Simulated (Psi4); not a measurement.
# Energy and gradient calculation of SnNH$_{3}$F

System: SnNH$_{3}$F, multiplicity 2, SMILES [NH2][SnH][F].
Method: PBE0/def2-SVPD, UKS, core potentials def2 (Psi4 1.11).

The geometry comes from this level: PBE0-D4/def2-TZVP.

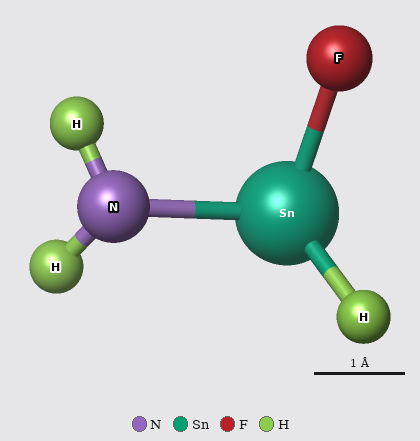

The structure (ball-and-stick view, seen on its broad side). Sticks mark near contacts.

## Input file (job.dat)
```
memory 1600 MB

molecule m {
  0 2
  N     -0.572300     0.218600    -0.844500
  Sn     0.196000    -0.531800     0.883000
  F      2.076100    -0.368700     0.452600
  H     -0.046400    -0.061900    -1.664800
  H     -1.552900     0.032100    -1.016500
  H     -0.058500     0.647800     2.143900
  symmetry c1
}

set {
  basis def2-SVPD
  reference uks
  scf_type df
  damping_percentage 30
}

e_tot = gradient('pbe0')
```

Launched with:
```bash
psi4 -i job.dat -o job.out -n 1
```

## Output
```
Psi4 1.11 release

gradient() will perform analytic gradient computation.

   => Loading Basis Set <=

    Name: DEF2-SVPD
    Role: ORBITAL
    Keyword: BASIS

    !!!  WARNING: ECP capability is in beta. Please check occupations closely.  !!!

         ---------------------------------------------------------
                                   SCF
                              UKS Reference
                        1 Threads,   1525 MiB Core
         ---------------------------------------------------------

  ==> Geometry <==

    Molecular point group: c1
    Full point group: C1

    Geometry (in Angstrom), charge = 0, multiplicity = 2:

       Center              X                  Y                   Z               Mass
    ------------   -----------------  -----------------  -----------------  -----------------
         N           -0.913861321453     0.648831634134    -1.499325779807    14.003074004430
         SN          -0.145561321453    -0.101568365866     0.228174220193   119.902201630000
         F            1.734538678547     0.061531634134    -0.202225779807    18.998403162730
         H           -0.387961321453     0.368331634134    -2.319625779807     1.007825032230
         H           -1.894461321453     0.462331634134    -1.671325779807     1.007825032230
         H           -0.400061321453     1.078031634134     1.489074220193     1.007825032230

  Running in c1 symmetry.

  Rotational constants: A =      0.33011  B =      0.19915  C =      0.12935 [cm^-1]
  Rotational constants: A =   9896.44974  B =   5970.39877  C =   3877.67950 [MHz]
  Nuclear repulsion =  134.387417580254777

  Charge       = 0
  Multiplicity = 2
  Electrons    = 41
  Nalpha       = 21
  Nbeta        = 20

  ==> Algorithm <==

  SCF Algorithm Type is DF.
  DIIS enabled.
  MOM disabled.
  Fractional occupation disabled.
  Guess Type is SAD.
  Energy threshold   = 1.00e-08
  Density threshold  = 1.00e-08
  Integral threshold = 1.00e-12

  ==> Primary Basis <==

  Basis Set: DEF2-SVPD
    Blend: DEF2-SVPD
    Number of shells: 41
    Number of basis functions: 99
    Number of Cartesian functions: 106
    Spherical Harmonics?: true
    Max angular momentum: 2

  Core potential: DEF2-SVPD
    Number of shells: 4
    Number of ECP primitives: 18
    Number of ECP core electrons: 28
    Max angular momentum: 3

  ==> DFT Potential <==

   => LibXC <=

    Version 7.1.2

   => Composite Functional: PBE0 <=

    PBE0 Hyb-GGA Exchange-Correlation Functional

    Deriv               =              1
    GGA                 =           TRUE
    Meta                =          FALSE

    Exchange Hybrid     =           TRUE
    MP2 Hybrid          =          FALSE

   => Exchange Functionals <=

    0.7500   Perdew, Burke & Ernzerhof

   => Exact (HF) Exchange <=

    0.2500               HF

   => Correlation Functionals <=

    1.0000   Perdew, Burke & Ernzerhof

   => LibXC Density Thresholds  <==

    XC_HYB_GGA_XC_PBEH:  1.00E-15

   => Molecular Quadrature <=

    Radial Scheme          =       TREUTLER
    Pruning Scheme         =           NONE
    Nuclear Scheme         =       TREUTLER

    Blocking Scheme        =         OCTREE
    BS radius alpha        =              1
    Pruning alpha          =              1
    Radial Points          =             75
    Spherical Points       =            302
    Total Points           =         131502
    Total Blocks           =           1034
    Max Points             =            256
    Max Functions          =             99
    Weights Tolerance      =       1.00E-15

   => Loading Basis Set <=

    Name: (DEF2-SVPD AUX)
    Role: JKFIT
    Keyword: DF_BASIS_SCF

  ==> Integral Setup <==

  DFHelper Memory: AOs need 0.035 GiB; user supplied 0.794 GiB.
  SCF_SUBTYPE=INCORE selected. In-core MEM_DF algorithm will be used.
  Using in-core AOs.

  ==> MemDFJK: Density-Fitted J/K Matrices <==

    J tasked:                   Yes
    K tasked:                   Yes
    wK tasked:                   No
    Memory [MiB]:               812
    Algorithm:                 Core
    Schwarz Cutoff:           1E-12
    Mask sparsity (%):       0.2857
    Fitting Condition:        1E-10

   => Auxiliary Basis Set <=

  Basis Set: (DEF2-SVPD AUX)
    Blend: DEF2-UNIVERSAL-JKFIT
    Number of shells: 114
    Number of basis functions: 426
    Number of Cartesian functions: 555
    Spherical Harmonics?: true
    Max angular momentum: 5

  Cached 100.0% of DFT collocation blocks in 0.324 [GiB].

  Minimum eigenvalue in the overlap matrix is 4.8019620857E-04.
  Reciprocal condition number of the overlap matrix is 6.8751861257E-05.
    Using symmetric orthogonalization.

  ==> Pre-Iterations <==

  SCF Guess: Superposition of Atomic Densities via on-the-fly atomic UHF (no occupation information).

   -------------------------
    Irrep   Nso     Nmo
   -------------------------
     A         99      99
   -------------------------
    Total      99      99
   -------------------------

  ==> Iterations <==

                           Total Energy        Delta E     RMS |[F,P]|

   @DF-UKS iter SAD:  -368.88644302037960   -3.68886e+02   0.00000e+00
   @DF-UKS iter   1:  -370.05293002015696   -1.16649e+00   9.29725e-03 DIIS/ADIIS
   @DF-UKS iter   2:  -369.26812065943108    7.84809e-01   1.51956e-02 DIIS/ADIIS/DAMP=30%
   @DF-UKS iter   3:  -368.33662017192540    9.31500e-01   1.90449e-03 DIIS/ADIIS/DAMP=30%
   @DF-UKS iter   4:  -369.83480202809295   -1.49818e+00   2.92721e-03 DIIS/ADIIS/DAMP=30%
   @DF-UKS iter   5:  -370.25481054510783   -4.20009e-01   1.60871e-03 DIIS/ADIIS/DAMP=30%
   @DF-UKS iter   6:  -370.31270312581569   -5.78926e-02   1.16090e-03 DIIS/ADIIS/DAMP=30%
   @DF-UKS iter   7:  -370.30959724749152    3.10588e-03   5.31797e-04 DIIS/ADIIS/DAMP=30%
   @DF-UKS iter   8:  -370.37876831425967   -6.91711e-02   2.78361e-04 DIIS/ADIIS/DAMP=30%
   @DF-UKS iter   9:  -370.40960174153577   -3.08334e-02   1.85166e-04 DIIS/ADIIS/DAMP=30%
   @DF-UKS iter  10:  -370.41980564002722   -1.02039e-02   1.16834e-04 DIIS/ADIIS/DAMP=30%
   @DF-UKS iter  11:  -370.42178256919391   -1.97693e-03   3.91146e-05 DIIS/DAMP=30%
   @DF-UKS iter  12:  -370.42977579026677   -7.99322e-03   3.26669e-05 DIIS/DAMP=30%
   @DF-UKS iter  13:  -370.42927172802126    5.04062e-04   7.58492e-06 DIIS/DAMP=30%
   @DF-UKS iter  14:  -370.43196003512304   -2.68831e-03   6.37589e-06 DIIS/DAMP=30%
   @DF-UKS iter  15:  -370.43229398013614   -3.33945e-04   2.67528e-06 DIIS/DAMP=30%
   @DF-UKS iter  16:  -370.43265739031034   -3.63410e-04   1.44080e-06 DIIS/DAMP=30%
   @DF-UKS iter  17:  -370.43277972930883   -1.22339e-04   6.84286e-07 DIIS/DAMP=30%
   @DF-UKS iter  18:  -370.43287006677360   -9.03375e-05   6.12156e-07 DIIS/DAMP=30%
   @DF-UKS iter  19:  -370.43285342974212    1.66370e-05   1.92837e-07 DIIS/DAMP=30%
   @DF-UKS iter  20:  -370.43288135268847   -2.79229e-05   1.06633e-07 DIIS/DAMP=30%
   @DF-UKS iter  21:  -370.43289063684034   -9.28415e-06   6.74605e-08 DIIS/DAMP=30%
   @DF-UKS iter  22:  -370.43289367733405   -3.04049e-06   3.70294e-08 DIIS/DAMP=30%
   @DF-UKS iter  23:  -370.43289689444242   -3.21711e-06   3.50910e-08 DIIS/DAMP=30%
   @DF-UKS iter  24:  -370.43289596277958    9.31663e-07   1.52764e-08 DIIS/DAMP=30%
   @DF-UKS iter  25:  -370.43289716707210   -1.20429e-06   1.10392e-08 DIIS/DAMP=30%
   @DF-UKS iter  26:  -370.43289747762441   -3.10552e-07   5.66183e-09 DIIS/DAMP=30%
   @DF-UKS iter  27:  -370.43289771353852   -2.35914e-07   2.50298e-09 DIIS/DAMP=30%
   @DF-UKS iter  28:  -370.43289795187337   -2.38335e-07   1.02463e-09 DIIS/DAMP=30%
   @DF-UKS iter  29:  -370.43289811768699   -1.65814e-07   6.05604e-10 DIIS/DAMP=30%
   @DF-UKS iter  30:  -370.43289814636222   -2.86752e-08   8.63891e-11 DIIS/DAMP=30%
   @DF-UKS iter  31:  -370.43289822075519   -7.43930e-08   2.13415e-10 DIIS/DAMP=30%
   @DF-UKS iter  32:  -370.43289821070607    1.00491e-08   8.87021e-11 DIIS/DAMP=30%
   @DF-UKS iter  33:  -370.43289821832877   -7.62270e-09   6.66679e-11 DIIS/DAMP=30%
  Energy and wave function converged.

  ==> Post-Iterations <==

   Electrons on quadrature grid:
      Nalpha   =   20.9999933817 ; deviation = -6.618e-06
      Nbeta    =   19.9999962759 ; deviation = -3.724e-06
      Ntotal   =   40.9999896575 ; deviation = -1.034e-05

   @Spin Contamination Metric:   6.560327464E-03
   @S^2 Expected:                7.500000000E-01
   @S^2 Observed:                7.565603275E-01
   @S   Expected:                5.000000000E-01
   @S   Observed:                5.000000000E-01

    Orbital Energies [Eh]
    ---------------------

    Alpha Occupied:

       1A    -24.723144     2A    -14.404640     3A     -5.168066
       4A     -3.502058     5A     -3.501672     6A     -3.498047
       7A     -1.146106     8A     -1.070510     9A     -1.065646
      10A     -1.063031    11A     -1.062922    12A     -1.044295
      13A     -0.866811    14A     -0.533589    15A     -0.508932
      16A     -0.417634    17A     -0.404110    18A     -0.392033
      19A     -0.365193    20A     -0.325189    21A     -0.237308

    Alpha Virtual:

      22A     -0.024485    23A     -0.000438    24A      0.018027
      25A      0.042739    26A      0.081280    27A      0.086797
      28A      0.096620    29A      0.105683    30A      0.131909
      31A      0.135025    32A      0.158194    33A      0.166353
      34A      0.185764    35A      0.199569    36A      0.221237
      37A      0.240978    38A      0.258210    39A      0.273307
      40A      0.285629    41A      0.292915    42A      0.314484
      43A      0.318795    44A      0.320323    45A      0.360394
      46A      0.381304    47A      0.390381    48A      0.402564
      49A      0.425593    50A      0.436653    51A      0.449592
      52A      0.474665    53A      0.528278    54A      0.545108
      55A      0.567356    56A      0.602537    57A      0.627379
      58A      0.643144    59A      0.671123    60A      0.685936
      61A      0.756993    62A      0.772321    63A      0.824817
      64A      0.839135    65A      0.875679    66A      0.914405
      67A      0.962653    68A      1.043795    69A      1.104836
      70A      1.297716    71A      1.375730    72A      1.408008
      73A      1.461587    74A      1.532728    75A      1.704801
      76A      1.708623    77A      1.767331    78A      1.827163
      79A      1.844965    80A      1.856030    81A      1.899380
      82A      1.954520    83A      2.026490    84A      2.142477
      85A      2.230378    86A      2.578314    87A      2.632744
      88A      2.790173    89A      3.185720    90A      3.383690
      91A      3.390743    92A      3.407752    93A      3.429153
      94A      3.452434    95A      3.520892    96A     15.139629
      97A     15.875532    98A     16.078853    99A     52.370329

    Beta Occupied:

       1A    -24.721423     2A    -14.399201     3A     -5.165980
       4A     -3.500966     5A     -3.497982     6A     -3.497288
       7A     -1.142599     8A     -1.067269     9A     -1.061736
      10A     -1.060780    11A     -1.059483    12A     -1.040997
      13A     -0.853901    14A     -0.519326    15A     -0.505187
      16A     -0.409714    17A     -0.395986    18A     -0.386667
      19A     -0.349460    20A     -0.293418

    Beta Virtual:

      21A     -0.129105    22A     -0.011624    23A      0.009661
      24A      0.028907    25A      0.060360    26A      0.086490
      27A      0.091495    28A      0.104674    29A      0.115686
      30A      0.136836    31A      0.145463    32A      0.167587
      33A      0.175042    34A      0.191313    35A      0.207289
      36A      0.228945    37A      0.246930    38A      0.262540
      39A      0.278834    40A      0.288947    41A      0.299141
      42A      0.323187    43A      0.325660    44A      0.331033
      45A      0.365912    46A      0.387226    47A      0.394346
      48A      0.408051    49A      0.432125    50A      0.441458
      51A      0.455451    52A      0.481233    53A      0.542860
      54A      0.552096    55A      0.572927    56A      0.607188
      57A      0.637269    58A      0.646165    59A      0.680965
      60A      0.698021    61A      0.762322    62A      0.782834
      63A      0.831099    64A      0.846279    65A      0.879026
      66A      0.931683    67A      0.966375    68A      1.047478
      69A      1.121008    70A      1.305199    71A      1.378112
      72A      1.412409    73A      1.466563    74A      1.535799
      75A      1.726082    76A      1.729236    77A      1.777715
      78A      1.830926    79A      1.847336    80A      1.864831
      81A      1.906769    82A      1.958335    83A      2.038460
      84A      2.144176    85A      2.244567    86A      2.594454
      87A      2.648307    88A      2.793184    89A      3.193027
      90A      3.386773    91A      3.393220    92A      3.411756
      93A      3.431470    94A      3.454333    95A      3.523274
      96A     15.147696    97A     15.878018    98A     16.080581
      99A     52.371881

    Final Occupation by Irrep:
              A
    DOCC [    20 ]
    SOCC [     1 ]
    NA   [    21 ]
    NB   [    20 ]

  @DF-UKS Final Energy:  -370.43289821832877

   => Energetics <=

    Nuclear Repulsion Energy =            134.3874175802547768
    One-Electron Energy =                -859.8818894750494337
    Two-Electron Energy =                 382.7528440211334555
    DFT Exchange-Correlation Energy =     -27.6912703446675756
    Empirical Dispersion Energy =           0.0000000000000000
    VV10 Nonlocal Energy =                  0.0000000000000000
    Total Energy =                       -370.4328982183287735

  UHF NO Occupations:
  HONO-2 :   19  A 1.9987100
  HONO-1 :   20  A 1.9982317
  HONO-0 :   21  A 1.0000000
  LUNO+0 :   22  A 0.0017683
  LUNO+1 :   23  A 0.0012900
  LUNO+2 :   24  A 0.0000645
  LUNO+3 :   25  A 0.0000558

Computation Completed

Properties will be evaluated at   0.000000,   0.000000,   0.000000 [a0]

Properties computed using the SCF density matrix

 Multipole Moments:

 ------------------------------------------------------------------------------------
     Multipole            Electronic (a.u.)      Nuclear  (a.u.)        Total (a.u.)
 ------------------------------------------------------------------------------------

 L = 1.  Multiply by 2.5417464519 to convert [e a0] to [Debye]
 Dipole X            :         -7.5341251            6.2908715           -1.2432536
 Dipole Y            :         -9.4467422            9.0136100           -0.4331322
 Dipole Z            :         18.4466422          -18.5143214           -0.0676793
 Magnitude           :                                                    1.3182805

 ------------------------------------------------------------------------------------

	total time  =         18 seconds =       0.30 minutes

         ------------------------------------------------------------
                                   SCF GRAD
         ------------------------------------------------------------

  ==> Geometry <==

    Molecular point group: c1
    Full point group: C1

    Geometry (in Angstrom), charge = 0, multiplicity = 2:

       Center              X                  Y                   Z               Mass
    ------------   -----------------  -----------------  -----------------  -----------------
         N           -0.913861321453     0.648831634134    -1.499325779807    14.003074004430
         SN          -0.145561321453    -0.101568365866     0.228174220193   119.902201630000
         F            1.734538678547     0.061531634134    -0.202225779807    18.998403162730
         H           -0.387961321453     0.368331634134    -2.319625779807     1.007825032230
         H           -1.894461321453     0.462331634134    -1.671325779807     1.007825032230
         H           -0.400061321453     1.078031634134     1.489074220193     1.007825032230

  Nuclear repulsion =  134.387417580254777

  ==> Basis Set <==

  Basis Set: DEF2-SVPD
    Blend: DEF2-SVPD
    Number of shells: 41
    Number of basis functions: 99
    Number of Cartesian functions: 106
    Spherical Harmonics?: true
    Max angular momentum: 2

  Core potential: DEF2-SVPD
    Number of shells: 4
    Number of ECP primitives: 18
    Number of ECP core electrons: 28
    Max angular momentum: 3

  ==> DFJKGrad: Density-Fitted SCF Gradients <==

    Gradient:                    1
    J tasked:                  Yes
    K tasked:                  Yes
    wK tasked:                  No
    Integrals threads:           1
    Memory [MiB]:             1144
    Schwarz Cutoff:          1E-12
    Fitting Condition:       1E-10

   => Auxiliary Basis Set <=

  Basis Set: (DEF2-SVPD AUX)
    Blend: DEF2-UNIVERSAL-JKFIT
    Number of shells: 114
    Number of basis functions: 426
    Number of Cartesian functions: 555
    Spherical Harmonics?: true
    Max angular momentum: 5

  ==> DFT Potential <==

   => LibXC <=

    Version 7.1.2

   => Composite Functional: PBE0 <=

    PBE0 Hyb-GGA Exchange-Correlation Functional

    Deriv               =              1
    GGA                 =           TRUE
    Meta                =          FALSE

    Exchange Hybrid     =           TRUE
    MP2 Hybrid          =          FALSE

   => Exchange Functionals <=

    0.7500   Perdew, Burke & Ernzerhof

   => Exact (HF) Exchange <=

    0.2500               HF

   => Correlation Functionals <=

    1.0000   Perdew, Burke & Ernzerhof

   => LibXC Density Thresholds  <==

    XC_HYB_GGA_XC_PBEH:  1.00E-15

   => Molecular Quadrature <=

    Radial Scheme          =       TREUTLER
    Pruning Scheme         =           NONE
    Nuclear Scheme         =       TREUTLER

    Blocking Scheme        =         OCTREE
    BS radius alpha        =              1
    Pruning alpha          =              1
    Radial Points          =             75
    Spherical Points       =            302
    Total Points           =         131502
    Total Blocks           =           1034
    Max Points             =            256
    Max Functions          =             99
    Weights Tolerance      =       1.00E-15

  -Total Gradient:
     Atom            X                  Y                   Z
    ------   -----------------  -----------------  -----------------
       1        0.001232194155    -0.002250461490     0.002868851674
       2        0.011845675747     0.004689826647    -0.010078922541
       3       -0.015214586677    -0.001256187185     0.003657437895
       4       -0.001763556682     0.000162101869     0.003638855792
       5        0.003690331621    -0.000347797453     0.001115917522
       6        0.000142670049    -0.000825779952    -0.001088565816

	total time  =          2 seconds =       0.03 minutes

    Psi4 run time: 0:00:20.70
```

## Summary

| quantity | value |
| --- | --- |
| outcome | converged |
| total energy | −370.432898 hartree |
| basis functions | 99 |
| largest force | 0.835 eV/Å |
| ⟨S²⟩ | 0.757 |
| dipole moment | 3.35 D |
| hardware | 1 thread of Intel Xeon (Sapphire Rapids), 16 GiB of memory available, shared host |
| wall time | 22 s |
| peak memory | 0.57 GiB |
